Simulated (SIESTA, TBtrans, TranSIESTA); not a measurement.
# Green-function transport: 9 atomic layers of ZnSe(001), Se-terminated, between Fe(100) leads, part 2 of 3

How much does the conductance of 9 atomic layers of ZnSe(001), Se-terminated, between Fe(100) leads change when one lead's moments are turned? The current runs along the third cell vector; the first and last atoms are layers of the leads.

SIESTA 5.4.2, TranSIESTA 5.4.2 and TBtrans 5.4.2; LDA, numerical atomic orbitals (SZP), PseudoDojo norm-conserving files converted to PSML; Green functions with half-infinite leads (the session's first sound run).

So far. Step 2 (One principal layer of the lead): SIESTA lists orbital radii in bohr. The longest on the lead's atoms, 6.52 bohr, is 3.45 Å, so two such orbitals overlap up to 6.90 Å; the nearest atoms of layers two apart are 10.11 Å apart. The projectors of the pseudopotentials let the Hamiltonian reach a little farther than the overlap.

**3. The junction at zero bias, case parallel**

This step: LDA, numerical atomic orbitals (SZP), PseudoDojo norm-conserving files converted to PSML; open system by non-equilibrium Green functions (TranSIESTA 5.4.2).

Now the junction itself. A periodic cycle gives a start, then the density is found from Green functions with open boundaries, summed on a complex contour that starts below the deepest valence shell.

Contents of DEV.fdf:

```
SystemLabel DEV
NumberOfAtoms 43
NumberOfSpecies 3
%block ChemicalSpeciesLabel
  1 26 Fe
  2 34 Se
  3 30 Zn
%endblock ChemicalSpeciesLabel
LatticeConstant 1.0 Ang
%block LatticeVectors
  4.002224 0.000000 0.000000
  0.000000 4.002224 0.000000
  0.000000 0.000000 37.583970
%endblock LatticeVectors
AtomicCoordinatesFormat Ang
%block AtomicCoordinatesAndAtomicSpecies
  0.000000 0.000000 0.707500 1
  2.001112 2.001112 0.707500 1
  2.001112 0.000000 2.122500 1
  0.000000 2.001112 2.122500 1
  0.000000 0.000000 3.537500 1
  2.001112 2.001112 3.537500 1
  2.001112 0.000000 4.952500 1
  0.000000 2.001112 4.952500 1
  0.000000 0.000000 6.367500 1
  2.001112 2.001112 6.367500 1
  2.001112 0.000000 7.782500 1
  0.000000 2.001112 7.782500 1
  0.000000 0.000000 9.197500 1
  2.001112 2.001112 9.197500 1
  2.001112 0.000000 10.612500 1
  0.000000 2.001112 10.612500 1
  0.000000 0.000000 12.272485 2
  2.001112 0.000000 13.725485 3
  2.001112 2.001112 15.178485 2
  0.000000 2.001112 16.631485 3
  0.000000 0.000000 18.084485 2
  2.001112 0.000000 19.537485 3
  2.001112 2.001112 20.990485 2
  0.000000 2.001112 22.443485 3
  0.000000 0.000000 23.896485 2
  2.001112 0.000000 25.556470 1
  0.000000 2.001112 25.556470 1
  0.000000 0.000000 26.971470 1
  2.001112 2.001112 26.971470 1
  2.001112 0.000000 28.386470 1
  0.000000 2.001112 28.386470 1
  0.000000 0.000000 29.801470 1
  2.001112 2.001112 29.801470 1
  2.001112 0.000000 31.216470 1
  0.000000 2.001112 31.216470 1
  0.000000 0.000000 32.631470 1
  2.001112 2.001112 32.631470 1
  2.001112 0.000000 34.046470 1
  0.000000 2.001112 34.046470 1
  0.000000 0.000000 35.461470 1
  2.001112 2.001112 35.461470 1
  2.001112 0.000000 36.876470 1
  0.000000 2.001112 36.876470 1
%endblock AtomicCoordinatesAndAtomicSpecies
%block DM.InitSpin
  1 2.50
  2 2.50
  3 2.50
  4 2.50
  5 2.50
  6 2.50
  7 2.50
  8 2.50
  9 2.50
  10 2.50
  11 2.50
  12 2.50
  13 2.50
  14 2.50
  15 2.50
  16 2.50
  26 2.50
  27 2.50
  28 2.50
  29 2.50
  30 2.50
  31 2.50
  32 2.50
  33 2.50
  34 2.50
  35 2.50
  36 2.50
  37 2.50
  38 2.50
  39 2.50
  40 2.50
  41 2.50
  42 2.50
  43 2.50
%endblock DM.InitSpin
XC.Functional LDA
XC.Authors PW92
PAO.BasisSize SZP
PAO.EnergyShift 0.01 Ry
PAO.SplitNorm 0.15
Mesh.Cutoff 300 Ry
ElectronicTemperature 300 K
Spin polarized
MaxSCFIterations 200
SCF.MustConverge true
SCF.DM.Tolerance 0.002
SCF.H.Tolerance 0.03 eV
TS.SCF.DM.Tolerance 0.0001
TS.SCF.H.Tolerance 2.205e-04 Ry
SCF.Mixer.Method Pulay
SCF.Mixer.Weight 0.05
SCF.Mixer.History 10
WriteMullikenPop 1
%block kgrid.MonkhorstPack
  6 0 0 0.0
  0 6 0 0.0
  0 0 2 0.0
%endblock kgrid.MonkhorstPack
%block TS.Elecs
  Left
  Right
%endblock TS.Elecs
%block TS.Elec.Left
  HS ELEC.TSHS
  DM-init bulk
  chemical-potential Left
  semi-inf-direction -A3
  electrode-position 1
  bulk true
  Eta 0.0001 eV
  Out-of-core true
  tbt.Out-of-core false
%endblock TS.Elec.Left
%block TS.Elec.Right
  HS ELEC.TSHS
  DM-init bulk
  chemical-potential Right
  semi-inf-direction +A3
  electrode-position end -1
  bulk true
  Eta 0.0001 eV
  Out-of-core true
  tbt.Out-of-core false
%endblock TS.Elec.Right
%block TS.ChemPots
  Left
  Right
%endblock TS.ChemPots
%block TS.ChemPot.Left
  mu V/2
  contour.eq
    begin
      C-Left
      T-Left
    end
%endblock TS.ChemPot.Left
%block TS.Contour.C-Left
  part circle
  from -150.0 eV + V/2 to -10 kT + V/2
  points 40
  method g-legendre
%endblock TS.Contour.C-Left
%block TS.Contour.T-Left
  part tail
  from prev to inf
  points 10
  method g-fermi
%endblock TS.Contour.T-Left
%block TS.ChemPot.Right
  mu -V/2
  contour.eq
    begin
      C-Right
      T-Right
    end
%endblock TS.ChemPot.Right
%block TS.Contour.C-Right
  part circle
  from -150.0 eV - V/2 to -10 kT - V/2
  points 40
  method g-legendre
%endblock TS.Contour.C-Right
%block TS.Contour.T-Right
  part tail
  from prev to inf
  points 10
  method g-fermi
%endblock TS.Contour.T-Right
TS.Elecs.Neglect.Principal true
TS.Contours.Eq.Pole 2.5 eV
%block TS.Contours.nEq
  neq
%endblock TS.Contours.nEq
%block TS.Contour.nEq.neq
  part line
  from -|V|/2 - 5 kT to |V|/2 + 5 kT
  delta 0.02 eV
  method mid-rule
%endblock TS.Contour.nEq.neq
Diag.ParallelOverK true
SaveElectrostaticPotential true
DM.UseSaveDM true
SolutionMethod transiesta
TS.Voltage 0 eV
TS.SCF.dQ.Converge false
TS.Contours.nEq.Eta 0.005 eV
```

Run with:

```
OMP_NUM_THREADS=1 mpirun -n 4 siesta DEV.fdf > parallel.scf0.out
```

The program printed:

```text
[the stored log is cut in its middle, and the cycles with open boundaries fall in the cut; a charge line ahead of the cut is that of the start]
[set-up: chosen lines alone; mixer, timer, moment and ruler lines and repeats of a warning are left out throughout]
                           *  WELCOME TO SIESTA  *
reinit: Reading from file DEV.fdf
reinit: System Label: DEV
Semicore shell(s) with  8 electrons included in the valence for Fe
Semicore shell(s) with 10 electrons included in the valence for Se
Semicore shell(s) with  8 electrons included in the valence for Zn
# WARNING: This information might be incomplete!
siesta: System type = bulk
initatomlists: Number of atoms, orbitals, and projectors:     43   564   774
redata: Spin configuration                          = collinear
redata: Mesh Cutoff                                 =   300.0000 Ry
redata: Max. number of SCF Iter                     =      200
Total number of electrons:   704.000000
siesta: k-grid: Number of k-points = 46
Electrode: Left has very few k-points in the semi-infinite direction, at least 20 is recommended.
ts: Voltage                                         =    0.0000 Volts
ts: Electronic temperature                          =  300.000000 K
ts: Solution method                                 =    BTD
ts:           >> Electrodes <<
ts: >> Left
ts:   Semi-infinite direction for electrode         = negative wrt. E3
ts:   Chemical shift                                =    0.000000 eV
ts:   Electronic temperature                        =  300.000000 K
ts:   Bulk H, S in electrode region                 =    T
ts: >> Right
ts:   Semi-infinite direction for electrode         = positive wrt. E3
ts:   Chemical shift                                =    0.000000 eV
ts:   Electronic temperature                        =  300.000000 K
ts:   Bulk H, S in electrode region                 =    T
ts:            >> Residual contour <<
ts:    Number of poles                              =   16
ts:          >> Equilibrium contour <<
 Left principal cell is perfect!
 Right principal cell is perfect!
Attempting to read DM, EDM from TSDE file... Failed...
Attempting to read DM from file... Failed...
transiesta: Initialization run using siesta
InitMesh: MESH = 48 x 48 x 400 = 921600
InitMesh: Mesh cutoff (required, used) =   300.000   313.052 Ry
[...]
iscf     Eharris(eV)        E_KS(eV)     FreeEng(eV)     dDmax    Ef(eV) dHmax(eV)
   scf:    1  -120372.984289  -143511.711441  -143511.865838  0.975077 -1.513679**********
   scf:    2  1268226.055092   280830.947518   280830.920430  6.060917-16.942232**********
   scf:    3  -185922.257477  -114674.163167  -114674.270251  5.974259 -1.180899**********
   scf:    4  -161527.784625  -152275.847913  -152275.958061  1.624571 -3.298480559.293744
   scf:    5  -149970.730817  -152196.450303  -152196.577539  0.390273 -3.207652684.958482
   scf:    6  -143896.390906  -152754.560173  -152754.637205  0.345388 -1.972360536.317415
   scf:    7  -153475.233262  -153155.132895  -153155.206361  0.105842 -2.041422477.775518
   scf:    8  -154856.043001  -154092.632259  -154092.708528  0.170589 -2.306028329.021478
   scf:    9  -155298.267346  -154867.410751  -154867.491931  0.136821 -2.930402146.606965
   scf:   10  -154919.659670  -154899.368786  -154899.454826  0.052183 -3.019594126.941958
   scf:   11  -154584.736970  -154938.921496  -154939.003936  0.207886 -3.930358 93.741474
   scf:   12  -154857.743321  -154902.531873  -154902.608667  0.035052 -4.262579116.572217
   scf:   13  -154736.181001  -154973.962094  -154974.059281  0.189385 -4.423541 97.748514
   scf:   14  -155040.868951  -155024.737473  -155024.830242  0.073910 -4.230289 27.987342
   scf:   15  -154996.670270  -155014.195664  -155014.292952  0.049841 -4.492373 51.573484
   scf:   16  -155025.984237  -155028.437656  -155028.534504  0.039538 -4.652612  7.379387
   scf:   17  -155029.491676  -155029.243505  -155029.342337  0.013456 -4.634727  5.321576
   scf:   18  -155029.505834  -155029.460888  -155029.560554  0.006500 -4.631712  1.614344
   scf:   19  -155029.250507  -155029.419669  -155029.519139  0.007235 -4.652120  3.195009
   scf:   20  -155029.426929  -155029.482224  -155029.581595  0.007129 -4.626318  2.524871
   scf:   21  -155029.556167  -155029.554272  -155029.654668  0.006140 -4.601942  1.081256
   scf:   22  -155029.568685  -155029.564340  -155029.664691  0.001417 -4.604078  0.308904
   scf:   23  -155029.570776  -155029.567865  -155029.668171  0.000641 -4.608747  0.366201
   scf:   24  -155029.574457  -155029.572353  -155029.672697  0.001649 -4.608492  0.388288
   scf:   25  -155029.581800  -155029.577470  -155029.677710  0.000958 -4.608980  0.137896
   scf:   26  -155029.587425  -155029.582589  -155029.682627  0.001420 -4.605716  0.211598
   scf:   27  -155029.589842  -155029.586596  -155029.686388  0.001814 -4.599296  0.182329
   scf:   28  -155029.588011  -155029.587451  -155029.687112  0.000804 -4.596582  0.318002
   scf:   29  -155029.591197  -155029.589332 
[... cut ...]
[...]
transiesta: Charge distribution, target =    704.00000
Total charge                  [Q]  :    389.18545    314.81546    704.00091
Device                        [D]  :    171.40993    147.65115
Left                          [E1] :   108.18047     82.88613
Left                 / device [C1] :     0.50024      0.44930
Right                         [E2] :   108.18047     82.88613
Right                / device [C2] :     0.45521      0.46849
Other                         [O]  :      0.45914      0.47427
Excess charge                [dQ]  :  9.07713E-04
[...]
siesta: Final energy (eV):
siesta:  Band Struct. =  -26387.679745
siesta:       Kinetic =   74357.566435
siesta:       Hartree =  189029.855440
siesta:         Edftu =       0.000000
siesta:       Eso     =       0.000000
siesta:    Ext. field =       0.000000
siesta:         Exch. =  -20292.904736
siesta:         Corr. =   -1672.505101
siesta:     Bulk bias =       0.000000
siesta:   Exch.-corr. =  -21965.409837
siesta:  Ion-electron = -457290.450156
siesta:       Ion-ion =   60837.467946
siesta:       Ekinion =       0.000000
siesta: D3 dispersion =       0.000000
siesta:         Total = -155030.970173
ts:         E-dN  =       0.000000
ts:     Band Stru =  -12479.933296
ts:       Kinetic =   36559.098458
ts:      Ion-elec = -452411.218286
ts:         Total = -187950.206280
siesta:         Fermi =      -4.596243
[...]
WARNING: BASIS_ENTHALPY and BASIS_HARRIS_ENTHALPY files are deprecated. They will be removed in future releases.
[...]
Job completed
Job completed
```

It took 22 min on 4 MPI ranks of Arm Neoverse V1, shared host; peak memory 1.4 GiB.

Numbers from this step:

```
orbitals                         : 564
excess charge of the open region : 9.08e-4 e
```

Mulliken moment by element, in μB:

```tsv
element	atoms	mean	spread (r.m.s.)	least	largest
Fe	34	2.18	0.19	2.09	2.71
Se	5	0.01	0.01	0.00	0.03
Zn	4	0.01	0.01	0.00	0.02
```

The atoms farthest from the mean of their element:

```tsv
atom	x, y, z (Å)	Mulliken moment (μB)
Fe15	2.00, 0.00, 10.61	2.71
Fe27	0.00, 2.00, 25.56	2.71
Fe26	2.00, 0.00, 25.56	2.67
Fe16	0.00, 2.00, 10.61	2.67
Fe31	0.00, 2.00, 28.39	2.09
Fe30	2.00, 0.00, 28.39	2.10
Fe28	0.00, 0.00, 26.97	2.10
Fe14	2.00, 2.00, 9.20	2.27
```

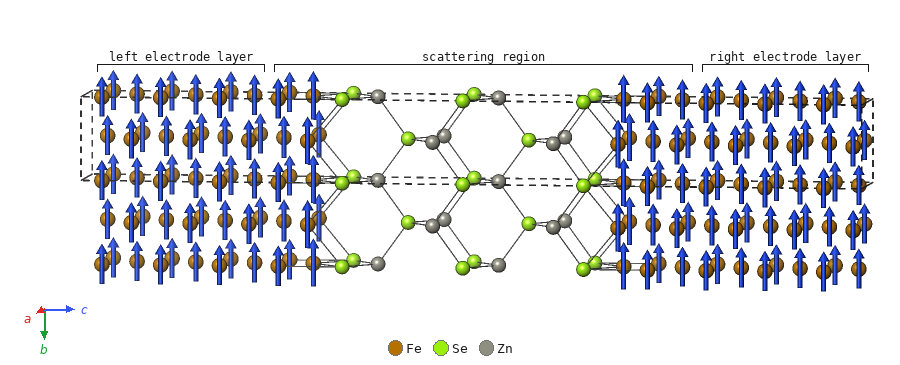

Mulliken moment as arrows, the longest 2.71 μB. Up and down stand for the sign. Arrows give size and sign along the axis of quantisation, drawn up and down the page. 1×2×1 cells are drawn. Some periodic images of atoms are drawn too.

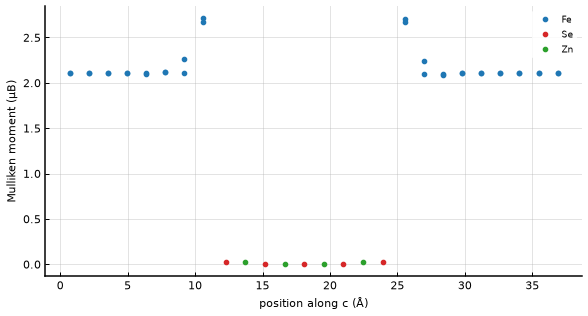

Mulliken moment along the cell.

The open region is not held to a fixed charge; it ends 9.1e-4 electron over neutrality, which is small.

**4. T(E) at 0 V, case parallel**

This step: LDA, numerical atomic orbitals (SZP), PseudoDojo norm-conserving files converted to PSML; open system by non-equilibrium Green functions (TBtrans 5.4.2).

T(E) comes from the Green function of the saved Hamiltonian with both leads attached, energy by energy.

Contents of TBT.fdf:

```
TS.Voltage 0 eV
%block TBT.k
  12 0 0 0.0
  0 12 0 0.0
  0 0 1 0.0
%endblock TBT.k
%block TBT.Contour.line
  from -1.02 eV to 1.02 eV
  delta 0.04 eV
  method mid-rule
%endblock TBT.Contour.line
TBT.T.Bulk true
TBT.DOS.Gf true
TBT.T.Eig 0
TBT.Elecs.Eta 0.0001 eV
%include DEV.fdf
```

Run with:

```
OMP_NUM_THREADS=1 mpirun -n 4 tbtrans TBT.fdf > parallel.tbt0.out
```

The program printed:

```text
[set-up: chosen lines alone; mixer, timer, moment and ruler lines and repeats of a warning are left out throughout]
                           *  WELCOME TO TBtrans  *
reinit: Reading from file TBT.fdf
reinit: System Label: DEV
tbt: Number of transport k-points = 74
tbt: Electronic temperature (reference)             =  300.0000 K
tbt: No applied bias
tbt:           >> Electrodes <<
tbt: >> Left
tbt:   Chemical shift                               =    0.000000 eV
tbt:   Electronic temperature                       =  300.000000 K
tbt:   Electrode self-energy imaginary Eta          =  0.1000E-03 eV
tbt: >> Right
tbt:   Chemical shift                               =    0.000000 eV
tbt:   Electronic temperature                       =  300.000000 K
tbt:   Electrode self-energy imaginary Eta          =  0.1000E-03 eV
ts:              >> TBtrans contour <<
 Left principal cell is perfect!
 Right principal cell is perfect!
Region (19): [A]-device
  [ 13 -- 31 ]
  [ 1 -- 12 ]
  [ 13 -- 18 ]
  [ 32 -- 43 ]
  [ 25 -- 31 ]
Region (4): [TRI] device region
tbt: [memory] sum of electrode and sparse: 12.819 MB
tbt: Estimated file size of DEV.TBT_UP.nc: 8.172 MB
[...]
Currents (ensure entire Fermi function window):
Left -> Right, V [V] / I [A]:  0.00000     V /  0.00000     A
Left -> Right, V [V] / P [W]:  0.00000     V /  0.00000     W
[...]
tbt: Estimated file size of DEV.TBT_DN.nc: 8.172 MB
[...]
Currents (ensure entire Fermi function window):
Left -> Right, V [V] / I [A]:  0.00000     V /  0.00000     A
Left -> Right, V [V] / P [W]:  0.00000     V /  0.00000     W
```

Elapsed: 13 min, on 4 MPI ranks; peak memory 0.27 GiB.

This step gave:

| Property | Result |
| --- | --- |
| transmission of spin up | 0.003856 |
| transmission of spin down | 0.002939 |
| open channels, spin up | 4.273 |
| open channels, spin down | 1.346 |
| conductance | 0.003238 G₀ |
| conductance per area | 1.57e12 S/m² |

Each spin. The transmission by energy, zero at the Fermi level:

```tsv
energy (eV)	up	down
-1.000	0.00741	5.9e-4
-0.920	0.0106	9.1e-4
-0.840	0.00610	0.00190
-0.800	0.0135	0.00311
-0.680	0.00621	0.0219
-0.520	0.00371	0.00106
-0.400	0.00491	0.00117
-0.360	0.00643	0.00144
-0.240	0.00464	0.00114
-0.080	0.00379	0.00128
0.000	0.00386	0.00294
0.080	0.00397	0.00266
0.200	0.00502	3.1e-4
0.240	0.00401	0.0291
0.400	0.00429	5.6e-4
0.520	0.00503	0.00103
0.680	0.00663	5.8e-4
0.840	0.00955	0.00327
1.000	0.0152	0.00594
```

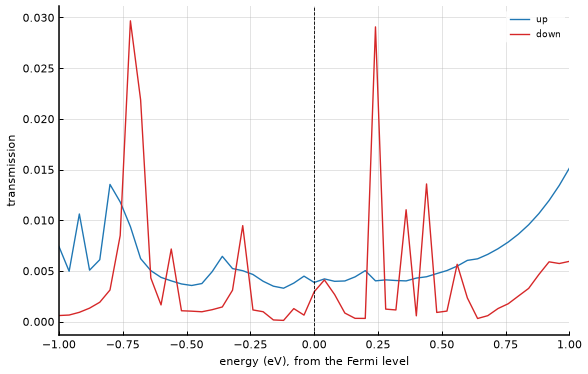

Transmission, plotted against energy.

At the mean Fermi level; k in fractions of b1, b2. Transmission by k, spin up, the first 40 of 74 rows:

```tsv
k1	k2	weight	t
-0.4167	0	0.01389	0.01696
-0.3333	0	0.01389	0.01816
-0.25	0	0.01389	0.008475
-0.1667	0	0.01389	0.001529
-0.08333	0	0.01389	0.003606
0	0	0.006944	0.01972
0.5	0	0.006944	0.02218
-0.4167	0.08333	0.01389	0.007021
-0.3333	0.08333	0.01389	0.006893
-0.25	0.08333	0.01389	0.006208
-0.1667	0.08333	0.01389	0.003071
-0.08333	0.08333	0.01389	0.003228
0	0.08333	0.01389	0.0036
0.08333	0.08333	0.01389	0.003228
0.1667	0.08333	0.01389	0.003071
0.25	0.08333	0.01389	0.006208
0.3333	0.08333	0.01389	0.006893
0.4167	0.08333	0.01389	0.007021
0.5	0.08333	0.01389	0.01113
-0.4167	0.1667	0.01389	4.79e-4
-0.3333	0.1667	0.01389	7.72e-4
-0.25	0.1667	0.01389	0.002137
-0.1667	0.1667	0.01389	9.75e-4
-0.08333	0.1667	0.01389	0.003261
0	0.1667	0.01389	0.001517
0.08333	0.1667	0.01389	0.003261
0.1667	0.1667	0.01389	9.75e-4
0.25	0.1667	0.01389	0.002137
0.3333	0.1667	0.01389	7.72e-4
0.4167	0.1667	0.01389	4.79e-4
0.5	0.1667	0.01389	0.001225
-0.4167	0.25	0.01389	2.22e-4
-0.3333	0.25	0.01389	2.01e-4
-0.25	0.25	0.01389	9.76e-5
-0.1667	0.25	0.01389	0.002154
-0.08333	0.25	0.01389	0.006245
0	0.25	0.01389	0.008457
0.08333	0.25	0.01389	0.006245
0.1667	0.25	0.01389	0.002154
0.25	0.25	0.01389	9.76e-5
```

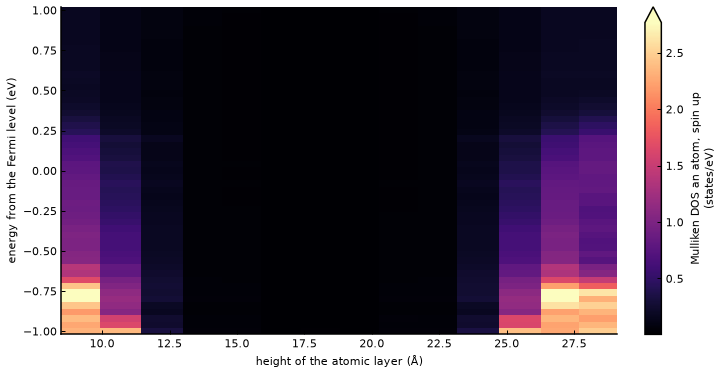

Mulliken DOS an atom, spin up over height of the atomic layer and energy from the Fermi level.

At the mean Fermi level; k in fractions of b1, b2. Transmission by k, spin down, the first 40 of 74 rows:

```tsv
k1	k2	weight	t
-0.4167	0	0.01389	5.39e-6
-0.3333	0	0.01389	9.83e-4
-0.25	0	0.01389	7.33e-4
-0.1667	0	0.01389	7.89e-6
-0.08333	0	0.01389	4.88e-4
0	0	0.006944	3.25e-5
0.5	0	0.006944	2.06e-10
-0.4167	0.08333	0.01389	0.01669
-0.3333	0.08333	0.01389	5.54e-4
-0.25	0.08333	0.01389	0.003329
-0.1667	0.08333	0.01389	6.73e-6
-0.08333	0.08333	0.01389	8.81e-6
0	0.08333	0.01389	4.85e-4
0.08333	0.08333	0.01389	8.81e-6
0.1667	0.08333	0.01389	6.73e-6
0.25	0.08333	0.01389	0.003329
0.3333	0.08333	0.01389	5.54e-4
0.4167	0.08333	0.01389	0.01669
0.5	0.08333	0.01389	1.39e-9
-0.4167	0.1667	0.01389	2.47e-4
-0.3333	0.1667	0.01389	0.004514
-0.25	0.1667	0.01389	5.66e-5
-0.1667	0.1667	0.01389	2.57e-6
-0.08333	0.1667	0.01389	8.49e-6
0	0.1667	0.01389	7.98e-6
0.08333	0.1667	0.01389	8.49e-6
0.1667	0.1667	0.01389	2.57e-6
0.25	0.1667	0.01389	5.66e-5
0.3333	0.1667	0.01389	0.004514
0.4167	0.1667	0.01389	2.47e-4
0.5	0.1667	0.01389	1.16e-9
-0.4167	0.25	0.01389	6.24e-4
-0.3333	0.25	0.01389	0.01922
-0.25	0.25	0.01389	7.15e-4
-0.1667	0.25	0.01389	5.58e-5
-0.08333	0.25	0.01389	0.003455
0	0.25	0.01389	7.35e-4
0.08333	0.25	0.01389	0.003455
0.1667	0.25	0.01389	5.58e-5
0.25	0.25	0.01389	7.15e-4
```

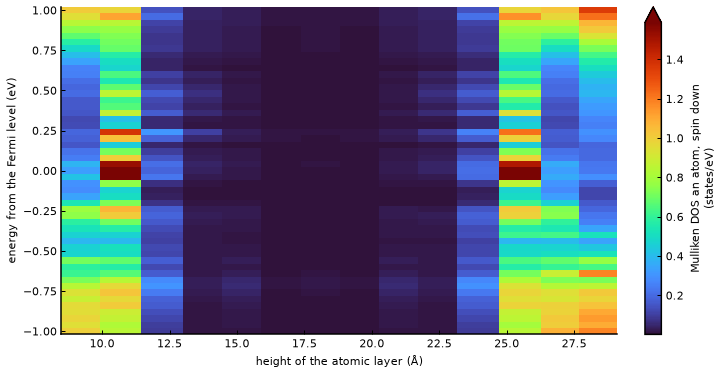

Mulliken DOS an atom, spin down over height of the atomic layer and energy from the Fermi level.

Each spin. Open channels of the lead against energy, zero at the Fermi level:

```tsv
energy (eV)	up	down
-1.000	5.23	5.23
-0.800	5.23	4.32
-0.600	4.87	3.34
-0.400	4.45	1.87
-0.200	4.27	1.65
0.000	4.27	1.35
0.200	3.74	1.75
0.400	2.31	2.08
0.600	2.21	2.86
0.800	2.27	4.33
1.000	2.44	5.21
```

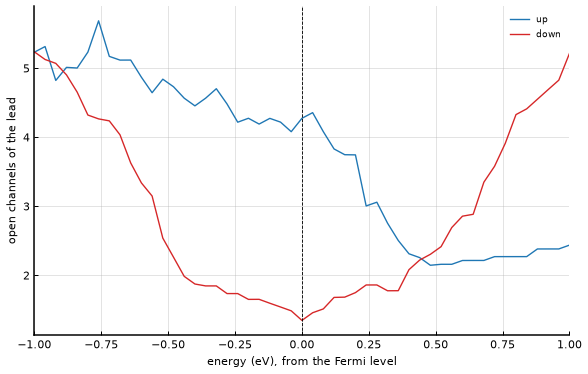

Open channels of the lead against energy.

The density of states has structure finer than the step of the table below, so its rows give means over 0.2 eV, whole bins alone (the curve runs from -1 to 1 eV). Peaks (eV: height): up -0.76: 23.1; down -0.76: 10.4, -0.56: 7.38, -0.24: 7.97, -0.04: 10.5, 0.24: 7.35, 0.48: 5.48, 0.96: 11.4.

Each spin; device region. Density of states against energy, zero at the Fermi level; means over each step; values in states/eV:

```tsv
energy (eV)	up	down
-0.8	20.2	9.98
-0.6	11.1	7.21
-0.4	8.29	5.37
-0.2	7.25	5.59
0.0	6.63	7.64
0.2	4.82	4.76
0.4	2.42	4.33
0.6	1.95	4.52
0.8	1.84	7.04
```

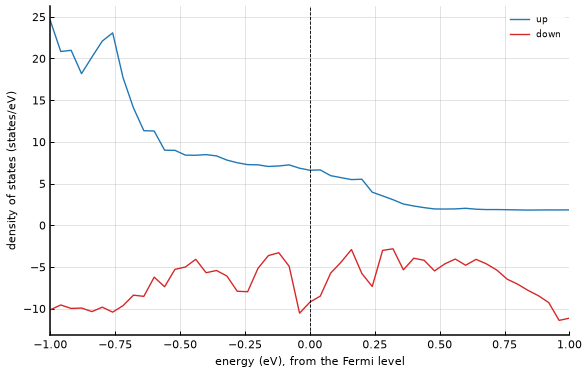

Density of states against energy. Down spins are drawn negative.

The conductance is 0.00324 G0. By hand: With G0 = 2e²/h = 77.48 µS, G = 0.00324 × 77.48 µS = 0.251 µS, a resistance of 3.99 MΩ a cell. Per area that is a resistance of 0.639 Ω µm². The largest transmission for spin up lies at k = (0.50, 0.00), 0.022. The largest transmission for spin down lies at k = (-0.25, 0.33), 0.031.

(Part 2 of 3 ends here.)

[Logs are printed without paths, hosts, clocks, repeated set-up lines and the standing remarks that a program may print on its own settings, such as how far it seeks lower states.]

[Hosts, paths, dates, database ids (printed as entryN), source tags and the programs' standing remarks are cut or masked in the printed files.]

[The hand estimate by Mott's formula is printed only where it lies within 25 % of the full integral.]
